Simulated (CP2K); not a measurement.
# AlClOF (SMILES [O][Al]([F])[Cl]) at U-revPBE-D3(BJ)/TZV2P-MOLOPT-PBE-GTH (core potential)

Aim: the vertical doublet–quartet gap of AlClOF at U-revPBE-D3(BJ)/TZV2P-MOLOPT-PBE-GTH (core potential), from 2 runs. 

The calculation is run with CP2K 2026.2.

2 further runs of the same task are left out: 1 that didn't finish, 1 set aside as unsound or not needed.

## Step 1: Starting point

AlClOF has 4 atoms, charge 0, and is taken as a doublet. As SMILES, `[O][Al]([F])[Cl]`. The coordinates come from a PBE0-D4/def2-TZVP relaxation.

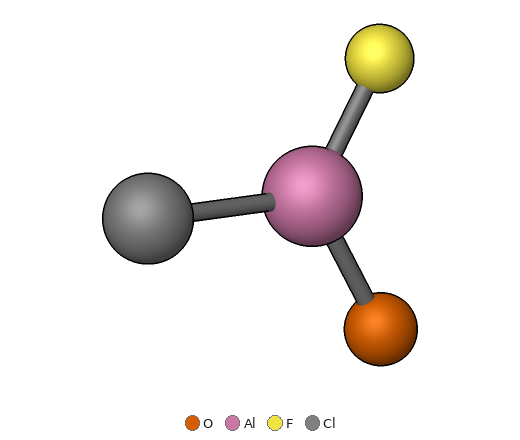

The structure, seen from a chosen angle (oxygen orange, aluminium pink, fluorine yellow, chlorine grey).

## Step 2: The energy at U-revPBE-D3(BJ)/TZV2P-MOLOPT-PBE-GTH (core potential)

The input, molecule.inp:

```
&global
  project_name molecule
  run_type ENERGY
  print_level MEDIUM
&end
&force_eval
  method Quickstep
  &dft
    basis_set_file_name BASIS_MOLOPT_UZH
    potential_file_name POTENTIAL_UZH
    charge 0
    multiplicity 2
    uks T
    &qs
      method GPW
      eps_default 1.0E-10
    &end
    &mgrid
      cutoff 400
      rel_cutoff 50
      ngrids 4
    &end
    &poisson
      periodic NONE
      poisson_solver MULTIPOLE
    &end
    &scf
      scf_guess ATOMIC
      eps_scf 1.0E-05
      max_scf 40
      &ot ON
        minimizer DIIS
        preconditioner FULL_ALL
      &end
      &outer_scf
        eps_scf 1.0E-05
        max_scf 2
      &end
    &end
    &xc
      &xc_functional
        &pbe
          parametrization REVPBE
        &end
      &end
      &vdw_potential
        potential_type PAIR_POTENTIAL
        &pair_potential
          type DFTD3(BJ)
          parameter_file_name dftd3.dat
          reference_functional revPBE
          r_cutoff 15
        &end
      &end
    &end
    &print
      &moments
        periodic F
        reference COM
        max_moment 1
      &end
      &mo_cubes
        nlumo 2
        nhomo -1
        write_cube F
      &end
      &hirshfeld OFF
      &end
    &end
  &end
  &subsys
    &cell
      abc [angstrom] 9.3 9.8 9.3
      periodic NONE
    &end
    &coord
      O      5.785500     5.770100     5.788850
      Al     4.854100     5.083200     4.510750
      F      5.070300     3.507200     4.145150
      Cl     3.514500     6.292800     3.511150
    &end
    &kind O
      basis_set TZV2P-MOLOPT-PBE-GTH-q6
      potential GTH-PBE-q6
    &end
    &kind Al
      basis_set TZV2P-MOLOPT-PBE-GTH-q3
      potential GTH-PBE-q3
    &end
    &kind F
      basis_set TZV2P-MOLOPT-PBE-GTH-q7
      potential GTH-PBE-q7
    &end
    &kind Cl
      basis_set TZV2P-MOLOPT-PBE-GTH-q7
      potential GTH-PBE-q7
    &end
  &end
&end
```

Launch:

```sh
OMP_NUM_THREADS=1 cp2k.psmp molecule.inp > molecule.out
```

Standard output:

```text
CP2K| version string:                                       CP2K version 2026.2
[...]
 GLOBAL| Method name                                                        CP2K
[...]
 GLOBAL| Run type                                                         ENERGY
[...]
 DFT| Spin unrestricted (spin-polarized) Kohn-Sham calculation               UKS
 DFT| Multiplicity                                                             2
[...]
 DFT| Charge                                                                   0
[...]
 FUNCTIONAL| PBE:
[...]
 QS| Method:                                                                 GPW
[...]
 QS| Density cutoff [a.u.]:                                                200.0
[...]
 QS| Relative density cutoff [a.u.]:                                        25.0
[...]
                             - Atoms:                                          4
[...]
                             - Spherical basis functions:                    116
[...]
 Number of electrons:                                                         12
[...]
     1 OT DIIS     0.15E+00   17.9     0.05365266       -56.4618538441 -5.65E+01
[...]
    24 OT DIIS     0.15E+00    3.5     0.00000824       -57.4531949834 -9.03E-08
  *** SCF run converged in    24 steps ***
[...]
  Overlap energy of the core charge distribution:               0.00000000612486
  Self energy of the core charge distribution:               -145.23839723927395
  Core Hamiltonian energy:                                     38.88587472280476
  Hartree energy:                                              60.85029712790446
  Exchange-correlation energy:                                -11.94538044023624
  Dispersion energy:                                           -0.00558916069876
  Total energy:                                               -57.45319498337488
[...]
                     Mulliken Population Analysis
 #  Atom  Element  Kind  Atomic population (alpha,beta) Net charge  Spin moment
       1     O        1         3.684174     2.738934    -0.423109     0.945240
       2     Al       2         0.911241     0.899670     1.189089     0.011571
       3     F        3         3.738798     3.728286    -0.467084     0.010512
       4     Cl       4         3.665786     3.633110    -0.298896     0.032676
 # Total charge and spin       12.000000    11.000000    -0.000000     1.000000
[...]
  Dipole moment [Debye]
    X= -0.4983569E+00 Y=  0.1627220E+00 Z= -0.4950850E+00  Total=      0.7210736
[...]
 WARNING : did not converge in ot_eigensolver
 number of iterations          299  exceeded maximum
 current gradient / target gradient   1.3461995743347687E-004  /    1.0000000000000001E-005
[...]
 WARNING : did not converge in ot_eigensolver
 number of iterations          299  exceeded maximum
 current gradient / target gradient   3.1614607156616500E-004  /    1.0000000000000001E-005
[...]
 HOMO - LUMO gap [eV] :    1.490524
 ENERGY| Total FORCE_EVAL ( QS ) energy [hartree]            -57.453194983374878
[...]
```

It took 2.2 min on 1 thread of Intel Xeon at 2.70GHz, shared host; peak memory 0.98 GiB.

## Step 3: The quartet, same level

The input, job.inp:

```
&GLOBAL
 PROJECT job
 RUN_TYPE ENERGY
 PRINT_LEVEL MEDIUM
&END GLOBAL
&FORCE_EVAL
 METHOD QUICKSTEP
 &DFT
  BASIS_SET_FILE_NAME BASIS_MOLOPT_UZH
  POTENTIAL_FILE_NAME POTENTIAL_UZH
  MULTIPLICITY 4
  SPIN_POLARIZED T
  &QS
   METHOD GPW
   EPS_DEFAULT 1.0E-10
  &END QS
  &MGRID
   CUTOFF 400
   REL_CUTOFF 50
   NGRIDS 4
  &END MGRID
  &POISSON
   PERIODIC NONE
   POISSON_SOLVER MULTIPOLE
  &END POISSON
  &SCF
   SCF_GUESS ATOMIC
   EPS_SCF 1.0E-05
   MAX_SCF 40
   &OT
    MINIMIZER DIIS
    PRECONDITIONER FULL_ALL
   &END OT
   &OUTER_SCF
    EPS_SCF 1.0E-05
    MAX_SCF 2
   &END OUTER_SCF
  &END SCF
  &XC
   &XC_FUNCTIONAL
    &PBE
     PARAMETRIZATION REVPBE
    &END PBE
   &END XC_FUNCTIONAL
   &VDW_POTENTIAL
    POTENTIAL_TYPE PAIR_POTENTIAL
    &PAIR_POTENTIAL
     TYPE DFTD3(BJ)
     PARAMETER_FILE_NAME dftd3.dat
     REFERENCE_FUNCTIONAL revPBE
     R_CUTOFF 15
    &END PAIR_POTENTIAL
   &END VDW_POTENTIAL
  &END XC
  &PRINT
   &MOMENTS
    PERIODIC F
    REFERENCE COM
    MAX_MOMENT 1
   &END MOMENTS
   &MO_CUBES
    NLUMO 2
    NHOMO -1
    WRITE_CUBE F
   &END MO_CUBES
   &HIRSHFELD OFF
   &END HIRSHFELD
  &END PRINT
 &END DFT
 &SUBSYS
  &CELL
   ABC 9.3 9.8 9.3
   PERIODIC NONE
  &END CELL
  &COORD
   O      0.993300     0.591700     1.294800
   Al     0.061900    -0.095200     0.016700
   F      0.278100    -1.671200    -0.348900
   Cl    -1.277700     1.114400    -0.982900
  &END COORD
  &TOPOLOGY
   &CENTER_COORDINATES
   &END CENTER_COORDINATES
  &END TOPOLOGY
  &KIND O
   BASIS_SET TZV2P-MOLOPT-PBE-GTH-q6
   POTENTIAL GTH-PBE-q6
  &END KIND
  &KIND Al
   BASIS_SET TZV2P-MOLOPT-PBE-GTH-q3
   POTENTIAL GTH-PBE-q3
  &END KIND
  &KIND F
   BASIS_SET TZV2P-MOLOPT-PBE-GTH-q7
   POTENTIAL GTH-PBE-q7
  &END KIND
  &KIND Cl
   BASIS_SET TZV2P-MOLOPT-PBE-GTH-q7
   POTENTIAL GTH-PBE-q7
  &END KIND
 &END SUBSYS
&END FORCE_EVAL
```

Launch:

```sh
OMP_NUM_THREADS=1 cp2k.psmp job.inp > job.out
```

Standard output, shortened:

```text
CP2K| version string:                                       CP2K version 2026.2
[...]
 GLOBAL| Method name                                                        CP2K
[...]
 GLOBAL| Run type                                                         ENERGY
[...]
 DFT| Spin unrestricted (spin-polarized) Kohn-Sham calculation               UKS
 DFT| Multiplicity                                                             4
[...]
 DFT| Charge                                                                   0
[...]
 FUNCTIONAL| PBE:
[...]
 QS| Method:                                                                 GPW
[...]
 QS| Density cutoff [a.u.]:                                                200.0
[...]
 QS| Relative density cutoff [a.u.]:                                        25.0
[...]
                             - Atoms:                                          4
[...]
                             - Spherical basis functions:                    116
[...]
 Number of electrons:                                                         13
[...]
     1 OT DIIS     0.15E+00    7.2     0.05126001       -56.2302490831 -5.62E+01
[...]
    15 OT DIIS     0.15E+00    6.9     0.00000599       -57.2397455338 -1.06E-07
  *** SCF run converged in    15 steps ***
[...]
  Overlap energy of the core charge distribution:               0.00000000612486
  Self energy of the core charge distribution:               -145.23839723927395
  Core Hamiltonian energy:                                     38.97122155373678
  Hartree energy:                                              60.89092903376797
  Exchange-correlation energy:                                -11.85790972749078
  Dispersion energy:                                           -0.00558916069876
  Total energy:                                               -57.23974553383389
[...]
                     Mulliken Population Analysis
 #  Atom  Element  Kind  Atomic population (alpha,beta) Net charge  Spin moment
       1     O        1         3.669327     2.295916     0.034757     1.373411
       2     Al       2         1.968805     0.734938     0.296256     1.233867
       3     F        3         3.674242     3.649219    -0.323460     0.025023
[...]
  Dipole moment [Debye]
    X= -0.2755631E+00 Y=  0.1716381E+01 Z=  0.3386976E+00  Total=      1.7710496
[...]
 HOMO - LUMO gap [eV] :    0.566462
 ENERGY| Total FORCE_EVAL ( QS ) energy [hartree]            -57.239745533833890
[...]
```

Wall time 7.2 min (1 thread of Intel Xeon at 2.70GHz, shared host); peak memory 0.98 GiB.

## Step 4: Results

Level: U-revPBE-D3(BJ)/TZV2P-MOLOPT-PBE-GTH (core potential).

| quantity | value |
| --- | --- |
| doublet: total energy | -57.45319 Eh |
| doublet: dipole moment | 0.72 D |
| doublet: HOMO energy (highest over α and β) | -7.84 eV |
| doublet: LUMO energy (lowest over α and β) | -6.35 eV |
| doublet: dispersion energy | -14.67 kJ/mol |
| doublet: ⟨S²⟩ | 0.753 |
| quartet: total energy | -57.23975 Eh |
| quartet: dipole moment | 1.77 D |
| quartet: HOMO energy (highest over α and β) | -2.92 eV |
| quartet: dispersion energy | -14.67 kJ/mol |
| quartet: ⟨S²⟩ | 3.758 |
| vertical energy of the quartet above the doublet | 5.808 eV |

**Reading.** At this shape the quartet lies 5.81 eV (560 kJ/mol) above the doublet.
